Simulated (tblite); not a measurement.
**GFN1-xTB run of C4H5 (SMILES C=[C]C=C)**

Aim: the vertical doublet–quartet gap of C4H5 at GFN1-xTB, from 2 runs. The job is set up through an ASE script.

Program for the calculation: tblite 0.8.0.

14 further runs of the same task are left out: 14 set aside as unsound or not needed.

## Step 1: The molecule

The species is C4H5 (9 atoms), meant as a doublet with charge 0. SMILES: `C=[C]C=C`. The coordinates come from a GFN2-xTB relaxation.

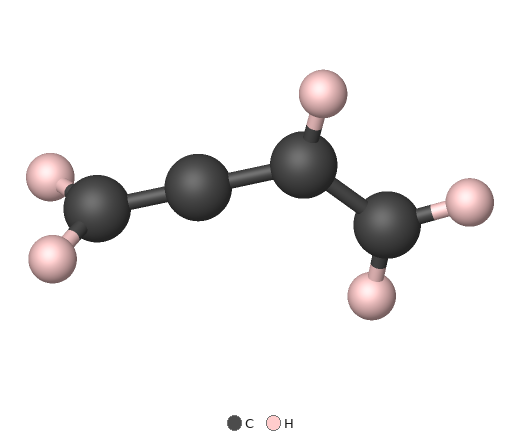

Viewed from a chosen angle; carbon dark grey, hydrogen pink.

## Step 2: Energy and forces at GFN1-xTB

File molecule.xyz:

```xyz
9

C     -1.010780     1.594000     0.215200
C     -0.130300     0.660830     0.109590
C      0.793630    -0.310760    -0.002490
C      0.518740    -1.633800    -0.255980
H     -1.347270     2.175460    -0.633820
H     -1.468250     1.859700     1.160130
H      1.829530    -0.011780     0.122920
H     -0.492430    -1.974960    -0.386070
H      1.307130    -2.358690    -0.329480
```

File job.py:

```python
import json
import numpy as np
from ase.io import read
from tblite.ase import TBLite
from ase.units import Hartree
from ase.units import Debye

mol = read("molecule.xyz")
start = mol.get_positions()

mol.calc = TBLite(
    method="GFN1-xTB",
    charge=0,
    multiplicity=2,
    accuracy=0.1,
    spin_polarization=1.0,
    verbosity=0,
)
print(f"Potential energy: {mol.get_potential_energy() / Hartree:.6f} Eh")
print(f"Dipole: {np.linalg.norm(mol.get_dipole_moment()) / Debye:.4f} D")
print("Charges:", np.round(mol.get_charges(), 4))
print("Forces (eV/angstrom):")
for a, F in zip(mol, mol.get_forces()):
    print(f"{a.symbol:<2} {F[0]:11.6f} {F[1]:11.6f} {F[2]:11.6f}")
json.dump(dict(energy=mol.get_potential_energy(), forces=mol.get_forces().tolist(), dipole=mol.get_dipole_moment().tolist(), charges=mol.get_charges().tolist(),
               symbols=mol.get_chemical_symbols(), start=start.tolist(), final=mol.positions.tolist()), open("results.json", "w"))
```

The run is started by

```console
$ python job.py
```

Log:

```text
Potential energy: -11.021216 Eh
Dipole: 0.4224 D
Charges: [-0.0915 -0.004  -0.0193 -0.0896  0.0498  0.0497  0.0398  0.0325  0.0327]
Forces (eV/angstrom):
C    -0.232062    0.230873    0.030807
C     0.240283   -0.263044   -0.032409
C     0.081705    0.215937    0.055578
C    -0.051047   -0.119286   -0.024660
H    -0.067584    0.098550   -0.081357
H    -0.075528    0.059675    0.091535
H     0.134099    0.007458    0.005485
H    -0.157186   -0.091769   -0.027138
H     0.127319   -0.138393   -0.017843
```

It took 0.77 s on 1 thread of Intel Xeon at 2.70GHz, shared host.

## Step 3: The quartet at the same level

File calc.py:

```python
"""GFN1-xTB energy and gradient with ASE"""
import json
import numpy as np
from ase import Atoms
from tblite.ase import TBLite
from ase.units import Debye

atoms = Atoms(
    symbols=["C", "C", "C", "C", "H", "H", "H", "H", "H"],
    positions=[
        [-1.010780, 1.594000, 0.215200],
        [-0.130300, 0.660830, 0.109590],
        [0.793630, -0.310760, -0.002490],
        [0.518740, -1.633800, -0.255980],
        [-1.347270, 2.175460, -0.633820],
        [-1.468250, 1.859700, 1.160130],
        [1.829530, -0.011780, 0.122920],
        [-0.492430, -1.974960, -0.386070],
        [1.307130, -2.358690, -0.329480],
    ],
)
start = atoms.get_positions()

atoms.calc = TBLite(
    method="GFN1-xTB",
    multiplicity=4,
    accuracy=0.1,
    spin_polarization=1.0,
)
print(f"E: {atoms.get_potential_energy():.6f} eV")
print(f"Dipole: {np.linalg.norm(atoms.get_dipole_moment()) / Debye:.4f} D")
for a, q in zip(atoms, atoms.get_charges()):
    print(f"{a.symbol}{a.index + 1} {q:+.4f}")
print("Forces (eV/angstrom):")
for a, F in zip(atoms, atoms.get_forces()):
    print(f"{a.symbol:<2} {F[0]:11.6f} {F[1]:11.6f} {F[2]:11.6f}")
json.dump(dict(energy=atoms.get_potential_energy(), forces=atoms.get_forces().tolist(), dipole=atoms.get_dipole_moment().tolist(), charges=atoms.get_charges().tolist(),
               symbols=atoms.get_chemical_symbols(), start=start.tolist(), final=atoms.positions.tolist()), open("results.json", "w"))
```

The run is started by

```console
$ python calc.py
```

Log:

```text
------------------------------------------------------------
  cycle        total energy    energy error   density error
------------------------------------------------------------
      1     -10.83070593406  -1.1058152E+01   5.3647929E-01
      2     -10.83510325926  -4.3973252E-03   3.2658729E-01
      3     -10.83746535192  -2.3620927E-03   2.7362817E-02
      4     -10.83772624636  -2.6089443E-04   1.8189956E-02
      5     -10.83782248629  -9.6239929E-05   5.7980418E-03
      6     -10.83785569886  -3.3212579E-05   2.1244296E-03
      7     -10.83785858585  -2.8869889E-06   1.0845505E-03
      8     -10.83785895437  -3.6851788E-07   2.2156000E-04
      9     -10.83785903225  -7.7879646E-08   6.8936326E-05
     10     -10.83785903515  -2.8962734E-09   1.9414974E-05
     11     -10.83785903528  -1.3514523E-10   7.4127603E-06
     12     -10.83785903542  -1.3599255E-10   1.5284809E-06
------------------------------------------------------------

 total:                                   0.005 sec
E: -294.913166 eV
Dipole: 0.6416 D
C1 -0.0457
C2 -0.0572
C3 -0.0030
C4 -0.0923
H5 +0.0479
H6 +0.0478
H7 +0.0419
H8 +0.0305
H9 +0.0302
Forces (eV/angstrom):
C    -8.639292    9.153041    1.040873
C     8.492201   -8.936520   -1.009987
C    -0.473737    0.203918    0.014274
C     0.190596   -0.168524   -0.021841
H    -0.076546    0.079957   -0.094100
H    -0.076519    0.046479    0.098124
H     0.571467   -0.168483    0.011292
H    -0.132179   -0.029961   -0.013934
H     0.144007   -0.179907   -0.024701
```

It took 0.21 s on 1 thread of Intel Xeon at 2.70GHz, shared host.

## Step 4: Outcome

Level: GFN1-xTB.

| quantity | value |
| --- | --- |
| doublet: total energy | -11.02122 Eh |
| doublet: dipole moment | 0.42 D |
| doublet: largest force on an atom | 0.358 eV/Å |
| quartet: total energy | -10.83786 Eh |
| quartet: dipole moment | 0.64 D |
| quartet: largest force on an atom | 12.629 eV/Å |
| vertical energy of the quartet above the doublet | 4.989 eV |

**Reading.** At this shape the quartet lies 4.99 eV (115 kcal/mol) above the doublet. The largest force (doublet) is 0.36 eV/Å: the shape isn't a stationary point for this species at this level. Mulliken charges (quartet) run from -0.09 on C4 to +0.05 on H5.
